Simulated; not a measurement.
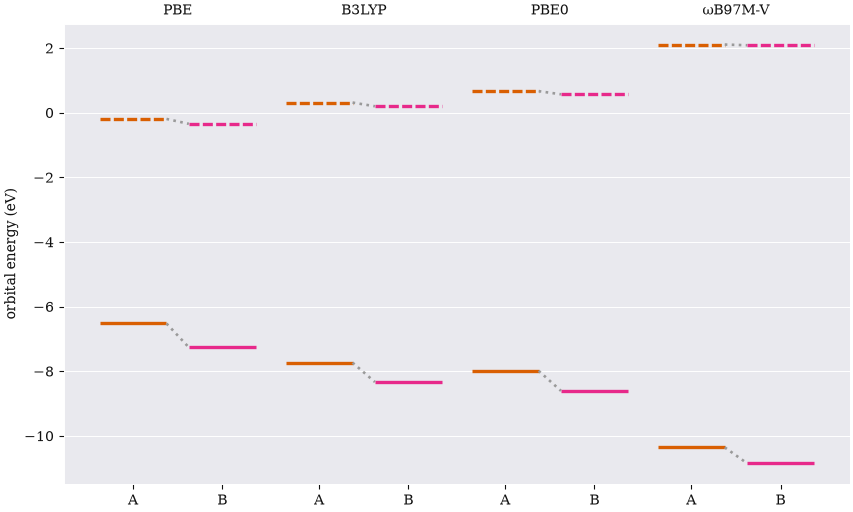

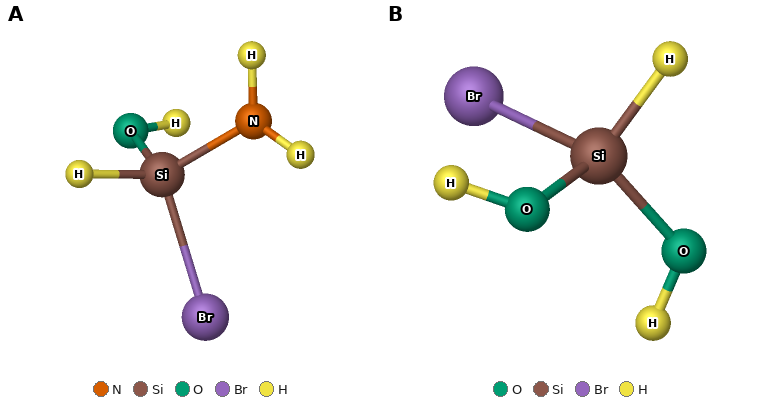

One change: A, SiNH₄OBr (SMILES N[Si@@H](O)Br), becomes B, SiH₃O₂Br (SMILES O[SiH](O)Br). NH₂ on Si is replaced by OH. HOMO (solid) and LUMO (dashed) computed in def2-TZVPP at PBE0-D4/def2-TZVP geometries, both minima by their frequencies, gas phase. Empty levels above zero depend strongly on the basis.

**What does the change do to HOMO and LUMO?**

PBE: the HOMO falls by 0.74 eV, the LUMO falls by 0.15 eV, and the separation goes from 6.33 to 6.92 eV. B3LYP: the HOMO falls by 0.60 eV, the LUMO falls by 0.11 eV, and the separation goes from 8.05 to 8.53 eV. PBE0: the HOMO falls by 0.62 eV, the LUMO falls by 0.10 eV, and the separation goes from 8.65 to 9.18 eV. ωB97M-V: the HOMO falls by 0.49 eV, the LUMO falls by 0.02 eV, and the separation goes from 12.46 to 12.94 eV.

**Do the functionals agree on the effect?**

They agree on the direction for both levels; the HOMO shift lies between −0.74 and −0.49 eV and the LUMO shift between −0.15 and −0.02 eV, while the separations themselves differ by up to 6.1 eV between functionals.
